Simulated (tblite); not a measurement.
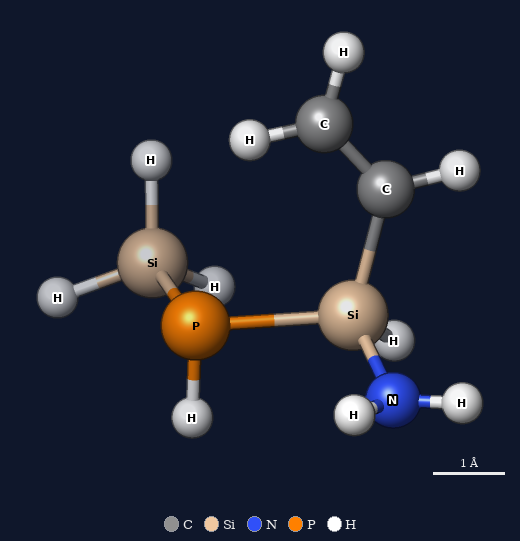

*The structure as given in the input (ball-and-stick view, seen at a tilt).*

**Relaxed scan of C$_{2}$H$_{10}$NPSi$_{2}$**

- system: C$_{2}$H$_{10}$NPSi$_{2}$
- method: GFN2-xTB relaxed scan under a harmonic restraint, gas phase (tblite 0.8.0)

**The program's output**
```
point  coordinate     E/eV
  0    -22.500     -496.69818
  1    -15.900     -496.69307
  2     -8.000     -496.68218
  3     -0.000     -496.67624
  4      8.000     -496.67917
  5     15.800     -496.68494
  6     22.400     -496.68573
  7     28.700     -496.67205
```

The run was set up as follows.

**Input file**
```
{"job": {"xc": "GFN2-xTB", "basis": "xTB", "coordinate": [["t", [11, 2, 10, 3], 0.3333333333333333], ["t", [2, 10, 11, 3], 0.3333333333333333], ["t", [10, 11, 2, 3], 0.3333333333333333]], "kind": "drive"}, "charge": 0, "multiplicity": 1}
C     -1.679172    -1.558140    -0.207890
C     -1.250349    -0.878123    -1.257822
Si    -0.110555     0.628636    -1.147079
N     -0.796054     2.142168    -1.613964
P      0.413103     0.900801     1.016396
Si     1.981094    -0.649806     1.286127
H     -1.376662    -1.280194     0.792446
H     -2.340293    -2.408731    -0.282341
H     -1.576916    -1.180824    -2.245761
H      1.029226     0.434327    -2.057163
H     -1.303866     2.675056    -0.925392
H     -1.236564     2.228535    -2.515355
H      1.292462     1.935724     0.784347
H      2.874687    -0.806120     0.135021
H      1.301855    -1.919904     1.537211
H      2.770406    -0.254461     2.452990
```

The first line tells a small driver script what to run in tblite; the rest is the geometry in Å.

Run as:
```bash
OMP_NUM_THREADS=1 python <driver script> task.json out
```

**Summary**

| quantity | value |
| --- | --- |
| outcome | converged |
| hardware | 1 CPU thread, shared host |
| wall time | 1.3 s |
| peak memory | 0.18 GiB |

Hardware: one thread of Intel Xeon 6975P-C. The machine was shared with other jobs.
